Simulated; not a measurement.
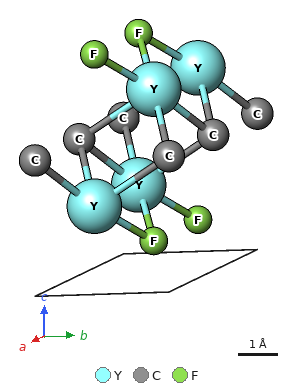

A slab of composition Y$_{2}$CF$_{2}$ (coarse preliminary run), before the relaxation. The picture is a ball-and-stick view of the 2 × 1 repeat of the cell, outlined in the plane, without the vacuum, seen slightly off an axis.

Theory: DFT PBE+D3(BJ), scalar-relativistic, plane waves, PAW.

Input
```yaml
crystal:
  lattice:
    - [3.5074, 0.0, 0.0]
    - [-1.7537, 3.0374975012, 0.0]
    - [0.0, 0.0, 34.0]
  atoms:
    - { symbol: "Y", position: [0.3333333333, 0.6666666667, 0.5415974462] }
    - { symbol: "Y", position: [0.6666666667, 0.3333333333, 0.4584025538] }
    - { symbol: C, position: [0.0, 0.0, 0.5] }
    - { symbol: F, position: [0.6666666667, 0.3333333333, 0.574775504] }
    - { symbol: F, position: [0.3333333333, 0.6666666667, 0.425224496] }
  periodic: [true, true, false]
basis:
  ecutwfc: 420
kpoints:
  mp_grid: { grid: [6, 6, 1] }
hamiltonian:
  xc: pbe
  dispersion: d3bj
scf:
  occupations: { method: gaussian, width: 0.1 }
output:
  forces: true
  stress: true
  eigenvalues: true
relax:
  adjacent_minimum: "off"
  f_tol: 0.05
  max_steps: 80
  cell: { stress_2d_tol: 0.02 }
```

**Where does the relaxation end?**

Over 5 accepted moves (8 points after the start) the energy falls by 79.9 meV per cell of the calculation. Largest force component: 1.1 eV/Å at the start, 0.00044 eV/Å at the end. The line search rejected the trial step at point 1 of the run. At 2 points the geometry stayed and the basis and grid were re-selected for the new cell (energy shift of 5.5 meV per cell of the calculation at most each time). The largest moves relative to the cell and the layer's centre, 0.044 Å, are those of Y1 and Y2. Y1 goes along the normal (−c). By element the largest moves are Y 0.044 Å, F 0.003 Å. C stays in place. In the plane the drawn cell goes a 7.015 → 7.110 Å (+1.4 %), b 3.507 → 3.555 Å (+1.4 %). Among the contacts that change: Y1–Y2 3.479 → 3.423 Å, Y1–Y1 3.507 → 3.555 Å, Y1–F4 2.318 → 2.365 Å.

The structure at the end:

```xyz
5
Lattice="3.5551 0.0000 0.0000 -1.7775 3.0788 0.0000 0.0000 0.0000 34.0000" Properties=species:S:1:pos:R:3 pbc="T T T"
Y     0.0000    2.0525   18.3699
Y     1.7775    1.0263   15.6301
C     0.0000    0.0000   17.0000
F     1.7775    1.0263   19.5455
F     0.0000    2.0525   14.4545
```

After the run, drawn alike:

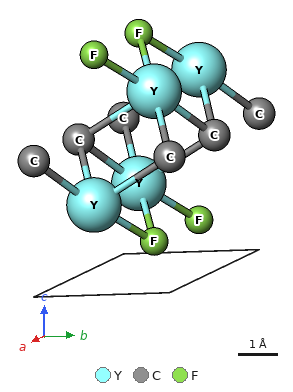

The PBE+D3(BJ) cell relaxation behind this (5 atoms in its input) took 73 s (wall time) on one thread (processor not recorded). The program was a development build.
